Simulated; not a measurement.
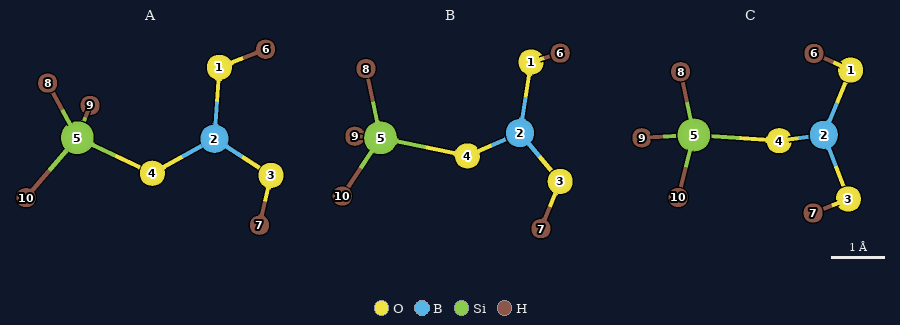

3 geometries from one relaxation of BSiH5O3 (coarse preliminary run), in shuffled order. A ball-and-stick model, seen at a tilt.

The start comes from a force field.

Method: RKS PBE-D4/def2-SVP. Set-up: force threshold 0.03 eV/Å; at most 200 steps.

### Order the frames from highest to lowest energy.

C, B, A. They are steps 0, 7, 23, at +1.742 eV, +0.147 eV relative to the last. Over 21 accepted moves (23 points after the start) the energy falls by 1.742 eV. Largest force component: 2.9 eV/Å at the start, 0.011 eV/Å at the end. The line search rejected the trial steps at points 13, 16 of the run, counted from 0. The forces were under the threshold at step 12 (counted from 0), but the run went on from there. The atom that moves furthest after the best rigid fit is O4 (1.50 Å). By element the largest moves are O 1.50 Å, H 1.33 Å, B 0.46 Å, Si 0.33 Å. Near-neighbour distances that change, for instance: O1–H6 1.062 → 0.973 Å, B2–O3 1.438 → 1.375 Å, B2–O4 1.441 → 1.379 Å, Si5–H8 1.453 → 1.503 Å. Among the angles between lasting bonds that change: B2–O4–Si5 106.3° → 127.5°, B2–O1–H6 104.9° → 111.4°, O1–B2–O4 123.4° → 119.3°. Among other motions, groups turn about O4–Si5 by about 115°, O1–B2 by about 90°, B2–O3 by about 85°.

Run time: the run behind this (10 atoms in its input) took 25 s (wall time) on 4 threads of Arm Neoverse V1. Launch command: `dft run in.yaml --threads 4 --pin off --events-out ev --progress --plain --max-ram 10444MiB`. The host was shared with other jobs. The program was a development build.
